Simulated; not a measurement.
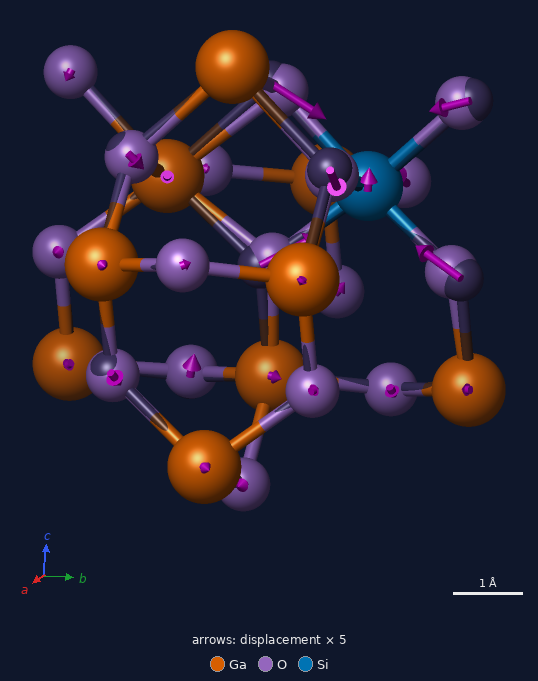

A relaxation of a defect cell of composition Ga47O72Si. The starting structure is drawn faded, the final one solid; purple arrows show the displacements, 5 times their true length.

The picture is a ball-and-stick view of the atoms within 4.2 Å of the atom that moves most (axes of the cell of the calculation (origin shifted)), seen slightly off an axis.

The calculation used DFT, PBEsol, PAW, plane waves. Settings: plane-wave cutoff 420 eV; k-point mesh 1 × 1 × 1; mesh shifted by (0.25, 0.25, 0.25); collinear spin; atoms relaxed in a fixed cell; force threshold 0.03 eV/Å; at most 80 steps.

### Which element moves most?

Oxygen: up to 0.20 Å, against 0.11 Å for gallium.

### Describe the change and its energy.

An O atom moves most: 0.20 Å roughly along [−1 3 1]. Largest moves by element: O 0.20 Å, Ga 0.11 Å, Si 0.07 Å. The cell stays as it was. Some distances before and after: O–Si 2.121 → 1.892 Å, O–Si 2.052 → 1.854 Å, O–Si 2.069 → 1.893 Å, O–Si 1.938 → 1.790 Å. Among the angles between lasting bonds that change: O–Ga–O 82.5° → 72.2°, Ga–O–Si 121.2° → 128.9°, Ga–O–Ga 122.2° → 115.4°. The energy falls by 2.621 eV per cell of the calculation in 5 geometry steps. The largest force component goes from 2.7 to 0.0081 eV/Å. The program noted that the starting moments weren't kept. The run took 10 s on 1 × NVIDIA GB200 with 8 threads of Arm Neoverse-V2, peak memory 2.3 GiB.
